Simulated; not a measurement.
# Simulated STM of Nb(100)-(3x1)-Pb, hollow site, part 3 of 3

Wanted: filled- and empty-state images of Nb(100)-(3x1)-Pb, hollow site.

Plane-wave DFT, PBE, built-in PAW (the session's first sound run).

So far, work function, upper face (eV): step 2 (relaxation) 4.15; step 3 (images and spectra) 4.14.

## 4. A changed input

Level of this step: plane-wave DFT, PBE, built-in PAW; Tersoff-Hamann images.

A run with a changed input: it repeats the earlier run that gave the images with kpoints.mp_grid.grid from [6, 18, 1] to [2, 5, 1]; its output block differs too.

input.yaml

```yaml
crystal:
  lattice:
    - [9.9, 0.0, 0.0]
    - [0.0, 3.3, 0.0]
    - [0.0, 0.0, 25.732932254]
  atoms:
    - { symbol: Nb, position: [1.7e-09, 0.0, 0.3303160291] }
    - { symbol: Nb, position: [0.3333333317, 0.0, 0.3303160291] }
    - { symbol: Nb, position: [0.6666666667, 0.0, 0.3303160291] }
    - { symbol: Nb, position: [0.1666666667, 0.5, 0.3944361995] }
    - { symbol: Nb, position: [0.5000000017, 0.5, 0.3944361995] }
    - { symbol: Nb, position: [0.8333333317, 0.5, 0.3944361995] }
    - { symbol: Nb, position: [0.0023326775, 0.0, 0.4591135836] }
    - { symbol: Nb, position: [0.3310006559, 0.0, 0.4591135836] }
    - { symbol: Nb, position: [0.6666666667, 0.0, 0.4580009182] }
    - { symbol: Nb, position: [0.1666666667, 0.5, 0.5272009481] }
    - { symbol: Nb, position: [0.5022486381, 0.5, 0.5225063535] }
    - { symbol: Nb, position: [0.8310846952, 0.5, 0.5225063535] }
    - { symbol: Nb, position: [-0.0192763126, 0.0, 0.5837101897] }
    - { symbol: Nb, position: [0.3526096459, 0.0, 0.5837101897] }
    - { symbol: Nb, position: [0.6666666667, 0.0, 0.5818731522] }
    - { symbol: Pb, position: [0.1666666667, 0.5, 0.6533621771] }
kpoints:
  mp_grid: { grid: [2, 5, 1] }
hamiltonian:
  xc: pbe
scf:
  occupations: { method: fermi_dirac, width: 0.05 }
  convergence: { dr2_threshold: 1.0e-09 }
  n_extra_bands: 31
efield:
  axis: 3
  dipole_correction: true
  ramp_position: 0.97
  ramp_width: 0.06
output:
  band_densities: [{ e_range: [-0.4, 0] }, { e_range: [0, 0.4] }]
  write_potential: true
  write_density: true
  volumetric_format: npy
```

Started as:

```bash
> dft run input.yaml --threads 4 --pin off --max-ram 6144MiB --backend cpu --events-out ev --progress --plain --runs-dir out
```

Numbers of over 12 decimals in the logs are rounded to 6 here.

Log:

```text
[...]
Crystal: 16 atoms, lattice volume = 840.695 Å³
Basis set: ecut = 420 eV, 16517 PW (Γ)
Bands: 136, of which v1, the nominal top of the filled ones, is band 105 counted from 1 (104 counted from 0)
Symmetry: 4 space group operations
[...]
k-points: 6 of 10
[...]
SCF iter   1: F=—  HF=-80182.278290 eV  |F-HF|=—  |Δ(HF+E_count)|=         —  Δρ=7.22e-3  dr2=7.55e0  ethr=1.77e-3  p=-0.095 e·Å  D=-2.05e-2 V/Å  ΔV_dip=0.53 eV  dr2_dipole=1.27e0  V_vac-E_F(+/−)=4.54/4.02 eV  ⟨swp⟩=10.0  Hψ=4145  notcnv=0  defer=6
[...]
SCF iter  12: F=-80182.068563 eV  HF=-80182.068563 eV  |F-HF|=3.06e-10  |Δ(HF+E_count)|=   1.30e-9  Δρ=1.22e-7  dr2=4.26e-10  ethr=1.00e-12  p=-0.074 e·Å  D=-1.60e-2 V/Å  ΔV_dip=0.41 eV  dr2_dipole=4.30e-11  V_vac-E_F(+/−)=4.11/3.70 eV  ⟨swp⟩=14.8  Hψ=3171  notcnv=0
SCF 1 converged in 12 iterations: F = -80182.068563 eV  dr2 = 4.26e-10
[...]
SCF converged after 12 iterations
Free energy (F): -80182.068563 eV
[...]
Internal energy: -80181.931027 eV  (E = F + TS)
E sigma→0 (E₀):  -80181.999795 eV
Entropy (-TS):   -0.137537 eV (-8.596 meV/atom)
Fermi energy:    3.751475 eV
Dipole field:    D = -0.016010 V/Å  (p = -0.074383 e·Å, saw-weighted, corrected)
Work function:   Φ+ = 4.1096 eV   Φ− = 3.6976 eV
[...]
--- Band table (eV; the first three rows and the last of 6) ---
  k-point 0: bands = [... 101 lower, 3.8292, 3.9202, 3.9369, 3.9425, 4.0291, 4.1261, 4.1270, 4.1516, ... 27 higher]
  k-point 1: bands = [... 101 lower, 3.2793, 3.2996, 3.6313, 3.6643, 3.7895, 3.9640, 4.0053, 4.0260, ... 27 higher]
  k-point 2: bands = [... 101 lower, 3.3628, 3.3866, 3.3902, 3.5029, 3.5206, 3.8523, 4.3199, 4.4499, ... 27 higher]
  k-point 5: bands = [... 101 lower, 3.4647, 3.4658, 3.6715, 3.7698, 3.8635, 3.9275, 4.1883, 4.2573, ... 27 higher]
--- Band densities, each state counted as filled ---
  window                                       electrons  max residual (eV)  cut levels
  e_range: [-0.4, 0]                            7.600000             3.0e-6           0
  e_range: [0, 0.4]                             8.800000             1.6e-5           0
```

Wall time 25 s (4 threads of AMD EPYC 7B13 (Zen 3), shared host); peak memory 2.6 GiB; 96 s of CPU time.

| quantity | this run | earlier run | difference |
| --- | --- | --- | --- |
| work function, upper face (eV) | 4.110 | 4.141 | -0.031 |
| work function, lower face (eV) | 3.698 | 3.731 | -0.033 |
| dipole along the normal (e·Å) | -0.07438 | -0.07403 | -3.6e-4 |
| decay constant at -0.4 V (Å⁻¹) | 1.283 | 1.178 | 0.11 |
| corrugation at -0.4 V, setpoint from 3.5 Å (Å) | 1.324 | 1.311 | 0.013 |
| decay constant at +0.4 V (Å⁻¹) | 1.093 | 1.088 | 0.0045 |
| corrugation at +0.4 V, setpoint from 3.5 Å (Å) | 1.240 | 1.072 | 0.17 |

What moves beyond 0.01 in its unit (for the dipole 0.5 % and 5e-5 e·Å, for corrugations under 0.1 Å a tenth of their size): corrugation at +0.4 V, setpoint from 3.5 Å (+0.169 Å), decay constant at -0.4 V (+0.105 Å⁻¹), work function, lower face (-0.033 eV), work function, upper face (-0.031 eV) and corrugation at -0.4 V, setpoint from 3.5 Å (+0.0126 Å).

The change shows in the results, which are not taken further.

## 5. The same run with other settings: kpoints.mp_grid.shift = [0.5, 0.5, 0.0]

Another changed input: it repeats the earlier run that gave the images with kpoints.mp_grid.shift to [0.5, 0.5, 0.0]; its output block differs too.

Edit input.yaml of step 4 so:

```diff
@@ -23,3 +23,3 @@
 kpoints:
-  mp_grid: { grid: [2, 5, 1] }
+  mp_grid: { grid: [6, 18, 1], shift: [0.5, 0.5, 0.0] }
 hamiltonian:
```

Log:

```text
[...]
Crystal: 16 atoms, lattice volume = 840.695 Å³
Basis set: ecut = 420 eV, 16517 PW (Γ)
Bands: 136, of which v1, the nominal top of the filled ones, is band 105 counted from 1 (104 counted from 0)
Symmetry: 4 space group operations
[...]
k-points: 27 of 108
[...]
SCF iter   1: F=—  HF=-80182.211420 eV  |F-HF|=—  |Δ(HF+E_count)|=         —  Δρ=7.93e-3  dr2=9.45e0  ethr=1.77e-3  p=-0.095 e·Å  D=-2.05e-2 V/Å  ΔV_dip=0.53 eV  dr2_dipole=1.63e0  V_vac-E_F(+/−)=4.56/4.03 eV  ⟨swp⟩=9.8  Hψ=18298  notcnv=0  defer=50
[...]
SCF iter  12: F=-80181.957509 eV  HF=-80181.957509 eV  |F-HF|=2.47e-10  |Δ(HF+E_count)|=  8.59e-10  Δρ=6.58e-8  dr2=1.17e-10  ethr=1.00e-12  p=-0.073 e·Å  D=-1.57e-2 V/Å  ΔV_dip=0.40 eV  dr2_dipole=8.62e-12  V_vac-E_F(+/−)=4.14/3.74 eV  ⟨swp⟩=14.7  Hψ=12211  notcnv=0
SCF 1 converged in 12 iterations: F = -80181.957509 eV  dr2 = 1.17e-10
[...]
SCF converged after 12 iterations
Free energy (F): -80181.957509 eV
[...]
Internal energy: -80181.785711 eV  (E = F + TS)
E sigma→0 (E₀):  -80181.871610 eV
Entropy (-TS):   -0.171798 eV (-10.737 meV/atom)
Fermi energy:    3.725949 eV
Dipole field:    D = -0.015706 V/Å  (p = -0.072968 e·Å, saw-weighted, corrected)
Work function:   Φ+ = 4.1420 eV   Φ− = 3.7378 eV
[...]
--- Band table (eV; the first three rows and the last of 27) ---
  k-point 0: bands = [... 101 lower, 3.7666, 3.7995, 3.8612, 3.8866, 4.0185, 4.0496, 4.0714, 4.1613, ... 27 higher]
  k-point 1: bands = [... 101 lower, 3.6486, 3.7203, 3.7691, 3.8048, 3.8569, 3.9323, 3.9635, 4.0963, ... 27 higher]
  k-point 2: bands = [... 101 lower, 3.5042, 3.6010, 3.7321, 3.7936, 3.8255, 3.8535, 3.9207, 3.9723, ... 27 higher]
  k-point 26: bands = [... 101 lower, 3.5695, 3.6022, 3.8104, 3.8762, 4.0183, 4.0408, 4.2989, 4.3276, ... 27 higher]
--- Band densities, each state counted as filled ---
  window                                       electrons  max residual (eV)  cut levels
  e_range: [-0.4, 0]                            8.222222             3.2e-6           0
  e_range: [0, 0.4]                             8.740741             1.8e-5           0
```

It took 2 min on 4 threads; peak memory 4.5 GiB; 7.7 min of CPU time.

Numbers from this step:

```
energy at zero smearing        : -80181.8716 eV
work function, upper face      : 4.142 eV
work function, lower face      : 3.738 eV
dipole along the normal        : -0.07297 e·Å
decay constant at -0.4 V       : 1.167 Å⁻¹
decay constant at +0.4 V       : 1.089 Å⁻¹
step between the vacuum levels : 0.4042 eV
```

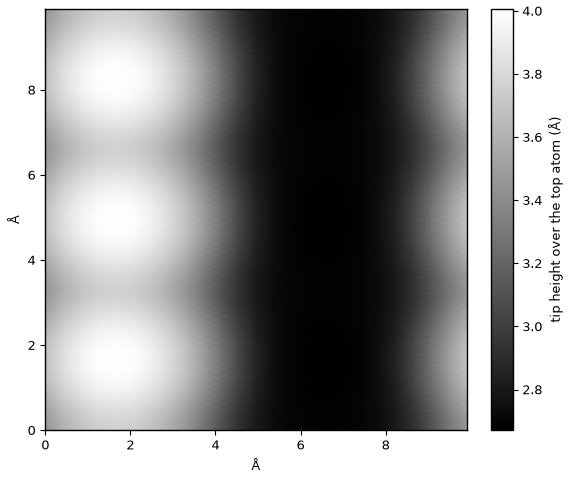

Tip height over the top atom over a1 and a2. Constant current at the density 1.492e-05 e/Å^3, sample bias -0.4 V. The cell is repeated, with its origin at the lower left corner.

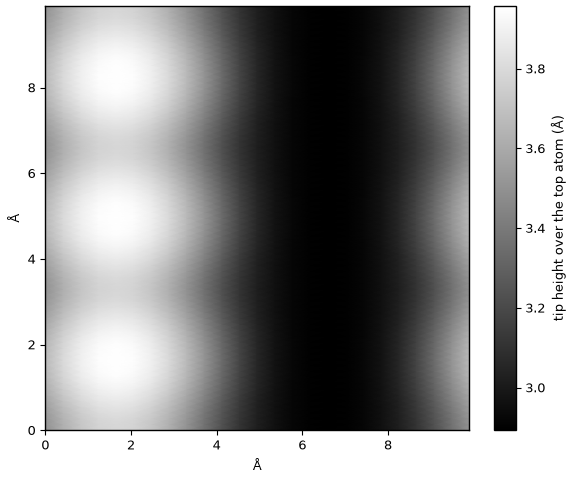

Tip height over the top atom over a1 and a2. Constant current at the density 1.972e-05 e/Å^3, sample bias +0.4 V. The cell is repeated, with its origin at the lower left corner.

| quantity | this run | earlier run | difference |
| --- | --- | --- | --- |
| work function, upper face (eV) | 4.142 | 4.141 | 0.0014 |
| work function, lower face (eV) | 3.738 | 3.731 | 0.0072 |
| dipole along the normal (e·Å) | -0.07297 | -0.07403 | 0.0011 |
| decay constant at -0.4 V (Å⁻¹) | 1.167 | 1.178 | -0.010 |
| corrugation at -0.4 V, setpoint from 3.5 Å (Å) | 1.345 | 1.311 | 0.033 |
| decay constant at +0.4 V (Å⁻¹) | 1.089 | 1.088 | 7.6e-4 |
| corrugation at +0.4 V, setpoint from 3.5 Å (Å) | 1.072 | 1.072 | 3.3e-4 |

What moves beyond 0.01 in its unit (for the dipole 0.5 % and 5e-5 e·Å, for corrugations under 0.1 Å a tenth of their size): corrugation at -0.4 V, setpoint from 3.5 Å (+0.0334 Å), dipole along the normal (+0.00106 e·Å) and decay constant at -0.4 V (-0.0103 Å⁻¹).

## 6. Summary of results

| Quantity | Value |
| --- | --- |
| work function | 4.14 eV |
| filled states, sample bias -0.05 V, setpoint the mean density at 3.5 Å | corrugation 1.2 Å, highest over Pb |
| filled states, sample bias -0.4 V, setpoint the mean density at 3.5 Å | corrugation 1.3 Å, highest over Pb |
| filled states, sample bias -1.2 V, setpoint the mean density at 3.5 Å | corrugation 1.3 Å, highest over Pb |
| empty states, sample bias +0.05 V, setpoint the mean density at 3.5 Å | corrugation 1.5 Å, highest over Pb |
| empty states, sample bias +0.4 V, setpoint the mean density at 3.5 Å | corrugation 1.1 Å, highest over Pb |
| empty states, sample bias +1.2 V, setpoint the mean density at 3.5 Å | corrugation 1.2 Å, highest over Pb |

The bright spots lie over Pb in the filled states and over Pb in the empty states, with corrugations from 1.1 to 1.5 Å. Between 3 and 5 Å the density falls as exp(−2κz) with κ from 1.03 to 1.19 Å⁻¹, so the current drops by a factor of 7.9 to 11 per ångström. Windows of 0.1 eV or less hold few states of the mesh, so their images are sensitive to sampling. The Tersoff-Hamann model takes an s-wave tip and leaves out forces between tip and sample. The in-plane cell was held at the value typed in, not relaxed. Spin-orbit coupling is left out, which matters for the bands of elements this heavy.

[Logs are printed without paths, hosts, clocks, repeated set-up lines and the standing remarks that a program may print on its own settings, such as how far it seeks lower states.]

[Hosts, paths, dates, database ids (printed as entryN), source tags and the programs' standing remarks are cut or masked in the printed files.]
